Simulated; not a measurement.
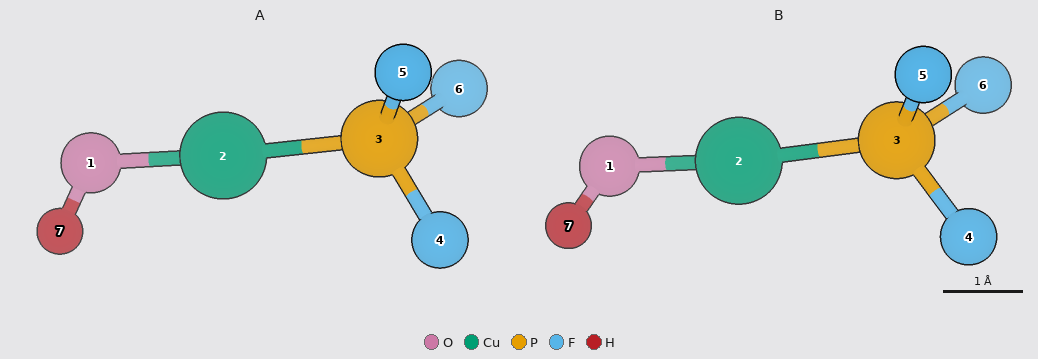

Two geometries of CuPHOF₃, drawn at one scale. One is the start of a relaxation, the other its converged end. A ball-and-stick model, seen at a tilt.

These are results of RKS PBE0-D4/def2-TZVP, not measurements. Settings: force threshold 0.005 eV/Å; at most 150 steps.

Q: Which of the two is the end point?

A: Structure A is the relaxed one. The start comes from GFN2-xTB. The energy falls by 0.194 eV in 19 accepted moves (21 points after the start). Largest force component: 2.9 eV/Å at the start, 0.0039 eV/Å at the end. The line search rejected the trial steps at points 7, 8 of the run, counted from 0. The forces were under the threshold at step 9 (counted from 0), but the run went on from there. H7 moves most after the best rigid fit: 0.20 Å. Largest moves by element: H 0.20 Å, O 0.14 Å, F 0.13 Å, Cu 0.10 Å, P 0.04 Å. Some distances before and after: Cu2–P3 2.134 → 2.093 Å, P3–F4 1.586 → 1.549 Å, P3–F6 1.584 → 1.549 Å, O1–Cu2 1.754 → 1.772 Å. Among the angles between lasting bonds that change: F4–P3–F5 94.5° → 99.4°, F4–P3–F6 94.8° → 99.5°, Cu2–P3–F4 121.9° → 117.3°.

A run of the PBE0-D4/def2-TZVP relaxation behind this (7 atoms in its input) took 1.7 min of wall time on 4 threads of Arm Neoverse V1. Command: `dft run in.yaml --threads 4 --pin off --events-out ev --progress --plain --max-ram 10444MiB`. The host was shared, and the program was a development build.
